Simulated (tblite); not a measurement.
## C4H7N3OSi: geometry relaxation (part 1 of 2)

The run: geometry relaxation of C4H7N3OSi, SMILES N[SiH2]n1cnc(C=O)c1. Method and program: GFN2-xTB geometry optimisation, gas phase (tblite 0.8.0).

It belongs to a series of runs on one base structure; here: constitutional isomer.

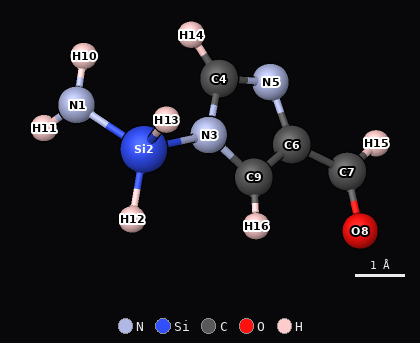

**Figure 1.** The structure as given in the input (ball-and-stick view, seen at a tilt; atoms are numbered from 1 in the order of the input).

The input
```
{"job": {"kind": "relax", "xc": "GFN2-xTB", "basis": "xTB"}, "charge": 0, "multiplicity": 1}
N     -3.054500    -0.014400     0.032300
Si    -1.743600    -1.155800     0.136400
N     -0.217100    -0.212000     0.351000
C     -0.117500     0.930700     1.044700
N      1.131700     1.409300     1.032900
C      1.833400     0.537100     0.260200
C      3.260800     0.663300    -0.053700
O      3.740700    -0.266600    -0.782400
C      1.000900    -0.472500    -0.158300
H     -3.122700     0.691100     0.785600
H     -3.317800     0.316800    -0.906800
H     -1.625700    -2.048900    -1.025300
H     -1.924800    -1.923400     1.407000
H     -0.923800     1.399300     1.584500
H      3.877100     1.480400     0.308500
H      1.195300    -1.325500    -0.760400
```

The first line tells a small driver script what to run in tblite; the rest is the geometry in Å.

Command:
```bash
OMP_NUM_THREADS=1 python <driver script> task.json out
```

The program's output
```
step      E/eV     max force
  0    -726.90273    4.464
  1    -727.08546    4.152
  2    -727.20616    0.835
  3    -727.23360    0.465
  4    -727.25999    0.327
  5    -727.26909    0.287
  6    -727.28006    0.258
  7    -727.28753    0.274
  8    -727.29587    0.353
  9    -727.30296    0.300
 10    -727.30946    0.231
 11    -727.31494    0.184
 12    -727.32020    0.215
 13    -727.32486    0.242
 14    -727.32885    0.178
 15    -727.33179    0.144
 16    -727.33377    0.108
 17    -727.33534    0.099
 18    -727.33664    0.088
 19    -727.33764    0.090
 20    -727.33852    0.085
 21    -727.33940    0.089
 22    -727.34019    0.092
 23    -727.34076    0.064
 24    -727.34118    0.066
 25    -727.34164    0.079
 26    -727.34222    0.084
 27    -727.34275    0.082
 28    -727.34305    0.044
 29    -727.34322    0.043
 30    -727.34341    0.046
 31    -727.34364    0.050
 32    -727.34385    0.047
 33    -727.34401    0.034
 34    -727.34417    0.048
 35    -727.34441    0.060
 36    -727.34477    0.061
 37    -727.34516    0.051
 38    -727.34544    0.033
 39    -727.34560    0.029
 40    -727.34575    0.029
 41    -727.34590    0.029
 42    -727.34606    0.032
 43    -727.34624    0.032
 44    -727.34646    0.050
 45    -727.34673    0.061
 46    -727.34707    0.049
 47    -727.34747    0.046
 48    -727.34798    0.048
 49    -727.34845    0.070
 50    -727.34896    0.062
 51    -727.34923    0.065
 52    -727.34945    0.048
 53    -727.34963    0.034
 54    -727.34995    0.036
 55    -727.35014    0.048
 56    -727.35031    0.031
 57    -727.35043    0.030
 58    -727.35052    0.022
 59    -727.35060    0.029
 60    -727.35065    0.016
 61    -727.35071    0.020
 62    -727.35076    0.017
 63    -727.35080    0.019
 64    -727.35082    0.016
 65    -727.35085    0.019
 66    -727.35090    0.027
 67    -727.35098    0.026
 68    -727.35104    0.022
 69    -727.35108    0.018
 70    -727.35111    0.023
 71    -727.35114    0.018
 72    -727.35118    0.014
 73    -727.35123    0.023
 74    -727.35130    0.027
 75    -727.35143    0.032
 76    -727.35159    0.033
 77    -727.35174    0.030
 78    -727.35183    0.021
 79    -727.35188    0.020
 80    -727.35195    0.051
 81    -727.35202    0.056
 82    -727.35213    0.021
 83    -727.35222    0.029
 84    -727.35225    0.013
 85    -727.35228    0.017
 86    -727.35231    0.016
 87    -727.35233    0.015
 88    -727.35238    0.019
 89    -727.35245    0.021
 90    -727.35252    0.026
 91    -727.35259    0.024
 92    -727.35255    0.091
 93    -727.35270    0.027
 94    -727.35278    0.023
 95    -727.35328    0.133
 96    -727.35345    0.046
 97    -727.35372    0.085
 98    -727.35314    0.410
 99    -727.35412    0.093
100    -727.35443    0.116
101    -727.35519    0.146
102    -727.29986    2.072
103    -727.35610    0.174
104    -727.35667    0.150
105    -727.34180    1.394
106    -727.35927    0.096
107    -727.36162    0.123
108    -727.32185    1.289
109    -727.36528    0.452
110    -727.36387    0.819
111    -727.36991    0.537
112    -727.37253    0.305
113    -727.37772    0.502
114    -727.38356    0.403
115    -727.38601    0.247
116    -727.38808    0.212
117    -727.38931    0.148
118    -727.39132    0.184
119    -727.39453    0.302
120    -727.39733    0.263
121    -727.40029    0.194
122    -727.40202    0.200
123    -727.40474    0.135
124    -727.40719    0.382
125    -727.41035    0.194
126    -727.41172    0.133
127    -727.41319    0.076
128    -727.41576    0.118
129    -727.41692    0.079
130    -727.41778    0.072
131    -727.41818    0.052
132    -727.41857    0.051
133    -727.41912    0.059
134    -727.41971    0.069
135    -727.42028    0.053
136    -727.42079    0.050
137    -727.42122    0.040
138    -727.42154    0.037
139    -727.42173    0.031
140    -727.42184    0.027
141    -727.42190    0.016
142    -727.42195    0.014
143    -727.42197    0.010
144    -727.42198    0.007
```

Trajectory as extended XYZ (Å, eV, eV/Å), 14 of the 145 frames kept, from step=0 to step=144
```
16
Properties=species:S:1:pos:R:3:forces:R:3 step=0 energy=-726.90273
N    -3.0545   -0.0144    0.0323    0.4920  -0.0600  -0.1250
Si   -1.7436   -1.1558    0.1364   -0.3020   0.1900   0.5590
N    -0.2171   -0.2120    0.3510   -1.2620  -0.9800  -0.4650
C    -0.1175    0.9307    1.0447    2.0560   1.2940   0.5380
N     1.1317    1.4093    1.0329   -1.8480  -0.1950   0.1460
C     1.8334    0.5371    0.2602    1.0930   0.6610   0.2290
C     3.2608    0.6633   -0.0537    0.1180  -3.7620  -2.4000
O     3.7407   -0.2666   -0.7824   -0.7300   2.9820   2.0900
C     1.0009   -0.4725   -0.1583    0.0970  -0.1050  -0.0590
H    -3.1227    0.6911    0.7856   -0.0920  -0.5450  -1.0480
H    -3.3178    0.3168   -0.9068    0.1120   0.0180   1.0360
H    -1.6257   -2.0489   -1.0253    0.0260   0.4120   0.1560
H    -1.9248   -1.9234    1.4070    0.1200   0.3440  -0.4420
H    -0.9238    1.3993    1.5845    0.1840  -0.1660  -0.1600
H     3.8771    1.4804    0.3085   -0.1400   0.1230   0.1060
H     1.1953   -1.3255   -0.7604    0.0750  -0.2120  -0.1610
16
Properties=species:S:1:pos:R:3:forces:R:3 step=11 energy=-727.31494
N    -3.0455   -0.0412    0.0195   -0.0210  -0.0310   0.0330
Si   -1.7475   -1.1426    0.1896    0.0810  -0.0420  -0.0600
N    -0.2363   -0.2219    0.3603   -0.0250  -0.0860  -0.0730
C    -0.0635    0.9470    1.0554    0.0350  -0.0900   0.0120
N     1.1481    1.3991    1.0114   -0.0640  -0.0430  -0.0490
C     1.8411    0.4964    0.2383   -0.0220  -0.0320  -0.0020
C     3.2454    0.5944   -0.0907   -0.1010   0.0710   0.0800
O     3.8390   -0.2076   -0.7737    0.0910   0.1320   0.0560
C     0.9830   -0.5029   -0.1614   -0.0040   0.0290   0.0380
H    -3.1751    0.6615    0.7281   -0.1160   0.0470   0.0030
H    -3.3267    0.3097   -0.8808   -0.0040  -0.0210   0.0050
H    -1.6064   -1.9256   -1.0334   -0.0100   0.0720   0.0860
H    -1.9034   -1.8919    1.4366   -0.0030   0.0610  -0.0630
H    -0.8848    1.4017    1.5801    0.1800   0.0150  -0.0360
H     3.7271    1.4849    0.3521    0.1290  -0.0280  -0.0580
H     1.1979   -1.3520   -0.7756   -0.1450  -0.0550   0.0290
16
Properties=species:S:1:pos:R:3:forces:R:3 step=22 energy=-727.34019
N    -3.0731   -0.0464    0.0257   -0.0050   0.0150  -0.0210
Si   -1.7554   -1.1250    0.1950    0.0270   0.0860   0.0200
N    -0.2299   -0.2293    0.3609    0.0220  -0.0010  -0.0090
C    -0.0330    0.9350    1.0525   -0.0120  -0.0310  -0.0130
N     1.1805    1.3734    0.9909   -0.0130  -0.0440  -0.0160
C     1.8596    0.4607    0.2174   -0.0030  -0.0220  -0.0090
C     3.2671    0.6104   -0.0860    0.0080  -0.0070   0.0050
O     3.9241   -0.1477   -0.7602   -0.0270   0.0120   0.0130
C     0.9826   -0.5309   -0.1691    0.0070  -0.0030  -0.0010
H    -3.2728    0.6523    0.7231   -0.0150  -0.0490   0.0180
H    -3.3447    0.2864   -0.8843   -0.0220   0.0010  -0.0140
H    -1.6134   -1.8820   -1.0374   -0.0190  -0.0220  -0.0030
H    -1.9088   -1.8669    1.4404   -0.0120  -0.0090   0.0100
H    -0.8329    1.4094    1.5848    0.0280   0.0360   0.0120
H     3.7101    1.5146    0.3720   -0.0080  -0.0060  -0.0070
H     1.1324   -1.4050   -0.7696    0.0450   0.0440   0.0160
16
Properties=species:S:1:pos:R:3:forces:R:3 step=33 energy=-727.34401
N    -3.0779   -0.0415    0.0146   -0.0060   0.0000  -0.0010
Si   -1.7567   -1.1123    0.1922   -0.0020   0.0260   0.0050
N    -0.2224   -0.2290    0.3556    0.0030   0.0000  -0.0040
C    -0.0205    0.9330    1.0513   -0.0130  -0.0020  -0.0070
N     1.1946    1.3653    0.9932   -0.0090  -0.0020   0.0040
C     1.8711    0.4524    0.2199    0.0030   0.0060  -0.0020
C     3.2765    0.6110   -0.0839    0.0150  -0.0110   0.0030
O     3.9384   -0.1415   -0.7588    0.0040  -0.0100  -0.0070
C     0.9918   -0.5345   -0.1706    0.0040   0.0060  -0.0020
H    -3.3326    0.6148    0.7339   -0.0010  -0.0300   0.0160
H    -3.3712    0.2937   -0.8874    0.0200  -0.0090  -0.0090
H    -1.6325   -1.8900   -1.0315    0.0100   0.0200   0.0190
H    -1.9202   -1.8491    1.4417    0.0080   0.0200  -0.0090
H    -0.8106    1.4214    1.5851   -0.0240  -0.0120  -0.0030
H     3.7107    1.5198    0.3727    0.0040  -0.0050  -0.0030
H     1.1539   -1.4045   -0.7721   -0.0140   0.0040   0.0000
16
Properties=species:S:1:pos:R:3:forces:R:3 step=44 energy=-727.34646
N    -3.0898   -0.0513    0.0080   -0.0040  -0.0100  -0.0060
Si   -1.7523   -1.0974    0.1949   -0.0240  -0.0400  -0.0190
N    -0.2167   -0.2187    0.3408   -0.0180  -0.0160   0.0080
C    -0.0163    0.9365    1.0452   -0.0080   0.0050   0.0040
N     1.2012    1.3643    0.9987   -0.0110   0.0190   0.0040
C     1.8784    0.4532    0.2239    0.0020   0.0200  -0.0020
C     3.2845    0.6035   -0.0798    0.0050  -0.0200   0.0000
O     3.9358   -0.1574   -0.7556    0.0370  -0.0130  -0.0170
C     0.9985   -0.5283   -0.1790   -0.0050   0.0170   0.0050
H    -3.4082    0.5458    0.7516   -0.0140   0.0060   0.0230
H    -3.3615    0.3165   -0.8879    0.0260   0.0050  -0.0030
H    -1.6210   -1.8775   -1.0260    0.0030  -0.0080   0.0160
H    -1.9143   -1.8083    1.4592    0.0080   0.0020  -0.0200
H    -0.8159    1.4155    1.5737    0.0190   0.0250   0.0040
H     3.7299    1.5092    0.3716   -0.0070  -0.0030   0.0070
H     1.1600   -1.3967   -0.7832   -0.0090   0.0100  -0.0030
16
Properties=species:S:1:pos:R:3:forces:R:3 step=55 energy=-727.35014
N    -3.1136   -0.0844   -0.0001    0.0140   0.0280  -0.0360
Si   -1.7489   -1.0933    0.1975    0.0000  -0.0230   0.0010
N    -0.2250   -0.1899    0.3292    0.0040  -0.0090  -0.0050
C    -0.0118    0.9620    1.0371   -0.0010  -0.0030   0.0040
N     1.2100    1.3777    0.9901   -0.0080   0.0220  -0.0040
C     1.8779    0.4635    0.2104    0.0110  -0.0020   0.0330
C     3.2915    0.5833   -0.0756   -0.0080   0.0060  -0.0180
O     3.9357   -0.1890   -0.7456    0.0070   0.0020   0.0020
C     0.9872   -0.5071   -0.1935    0.0100   0.0120  -0.0140
H    -3.5105    0.4310    0.7672   -0.0020  -0.0060   0.0090
H    -3.2945    0.3823   -0.8741   -0.0010   0.0000   0.0190
H    -1.5965   -1.8935   -1.0081    0.0030   0.0040   0.0020
H    -1.9010   -1.7895    1.4681   -0.0060  -0.0150   0.0130
H    -0.8023    1.4501    1.5714    0.0040   0.0070  -0.0080
H     3.7507    1.4768    0.3869   -0.0060  -0.0090   0.0040
H     1.1434   -1.3710   -0.8049   -0.0210  -0.0130  -0.0020
16
Properties=species:S:1:pos:R:3:forces:R:3 step=66 energy=-727.35090
N    -3.1038   -0.0807   -0.0037   -0.0070  -0.0010   0.0110
Si   -1.7461   -1.0965    0.2002    0.0020   0.0260   0.0050
N    -0.2278   -0.1822    0.3265    0.0130  -0.0050   0.0010
C    -0.0115    0.9704    1.0328   -0.0040  -0.0090  -0.0070
N     1.2116    1.3829    0.9854   -0.0050  -0.0040  -0.0080
C     1.8776    0.4648    0.2080    0.0030  -0.0040   0.0040
C     3.2924    0.5784   -0.0752    0.0050   0.0010  -0.0040
O     3.9359   -0.1951   -0.7447   -0.0090   0.0030   0.0000
C     0.9833   -0.5023   -0.1973    0.0100   0.0000  -0.0010
H    -3.5469    0.3828    0.7711    0.0010  -0.0030  -0.0020
H    -3.2721    0.4138   -0.8637    0.0050   0.0090  -0.0030
H    -1.5841   -1.9008   -1.0009    0.0030  -0.0080  -0.0100
H    -1.9023   -1.7909    1.4717   -0.0020  -0.0050   0.0030
H    -0.8007    1.4648    1.5628   -0.0030  -0.0010   0.0000
H     3.7558    1.4665    0.3932   -0.0130  -0.0010   0.0000
H     1.1313   -1.3670   -0.8102    0.0020   0.0010   0.0110
```

Timing: the GFN2-xTB geometry optimisation behind this (16 atoms in its input) took 0.81 s on one thread of Arm Neoverse V2, with a peak memory of 0.18 GiB. The host was shared, so the time is rough.
